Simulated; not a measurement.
Input file:

```
crystal:
  periodic: [false, false, false]
  atoms:
    - { symbol: O, position_ang: [-1.5954, -1.4091, -0.3652] }
    - { symbol: C, position_ang: [-1.0115, -1.0506, 0.6159] }
    - { symbol: "N", position_ang: [0.0117, -0.1863, 0.6626] }
    - { symbol: Si, position_ang: [0.6975, 0.6324, -0.7453] }
    - { symbol: Cl, position_ang: [2.587, 1.1061, -0.4265] }
    - { symbol: Br, position_ang: [-0.5249, 2.5025, -1.0073] }
    - { symbol: H, position_ang: [-1.222, -1.4591, 1.6154] }
    - { symbol: H, position_ang: [-1.27734, -0.43401, -0.24273] }
    - { symbol: H, position_ang: [0.5902, -0.2244, -1.9008] }
basis:
  gaussian: { orbitals: def2-SVP }
hamiltonian:
  xc: pbe
relax:
  f_tol: 0.02
  max_steps: 50
output:
  orbitals: {}
```

Launched as:

```sh
dft run input.yaml --threads 2 --pin off --max-ram 3072MiB --backend cpu --events-out ev --progress --plain --runs-dir out
```

The fields are those of the run's last geometry, not of the input's.

Theory: RKS PBE/def2-SVP.

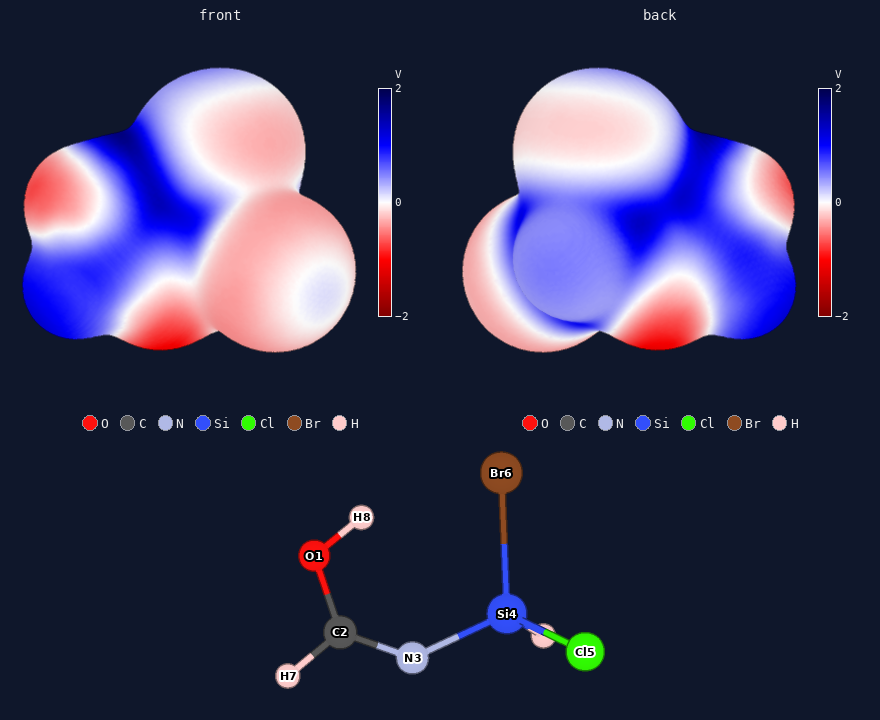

CH3BrClNOSi. The electrostatic potential painted on the density surface at 0.002 e/bohr³, seen from the front and from behind; red is negative and blue positive. The bare structure is drawn below in the same view.

Q: Which sites attract a positive test charge, and which a negative one?

A: A positive charge is drawn to the negative regions and a negative charge to the positive ones. The most negative region (about −1.0 V) lies over N3, the most positive (about +1.6 V) over H8. N3 is a likely acceptor of a hydrogen bond.

The PBE/def2-SVP relaxation behind this (9 atoms in its input) took 22 s on 2 threads of AMD EPYC 9R45 (Zen 5), with a peak memory of 0.24 GiB. The host was shared, and the program was a development build.
